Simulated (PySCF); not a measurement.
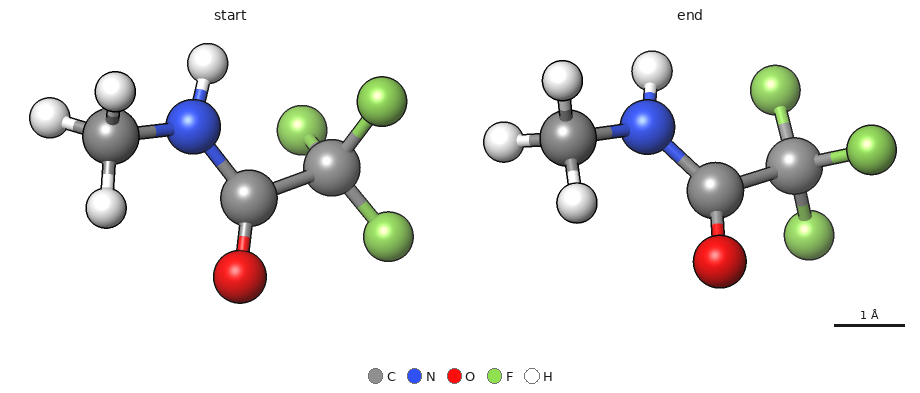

The structure of C$_{3}$H$_{4}$F$_{3}$NO before (left) and after (right) a relaxation, at one scale.

Style: ball-and-stick. Shown at a tilt.

The start comes from GFN2-xTB.

Level of theory: PySCF, PBE0-D3(BJ)/def2-SVP geometry optimisation, gas phase. 

Summarise the run.

The energy falls by 0.074 eV in 19 geometry steps. The largest force component goes from 0.85 to 0.02 eV/Å. The largest move after the best rigid fit is that of an F atom, 0.82 Å. By element the largest moves are F 0.82 Å, O 0.51 Å, H 0.41 Å, C 0.18 Å, N 0.13 Å. Among the contacts that change: C–F 1.347 → 1.326 Å, C–C 1.558 → 1.542 Å, C–H 1.090 → 1.101 Å, C–N 1.339 → 1.348 Å. Among the angles between lasting bonds that change: N–C–C 110.9° → 114.2°, C–C–F 113.1° → 110.2°, O–C–C 122.0° → 119.2°. Among other motions, groups turn about C–C by about 50°. The run took roughly 3 core-minutes on a shared host.
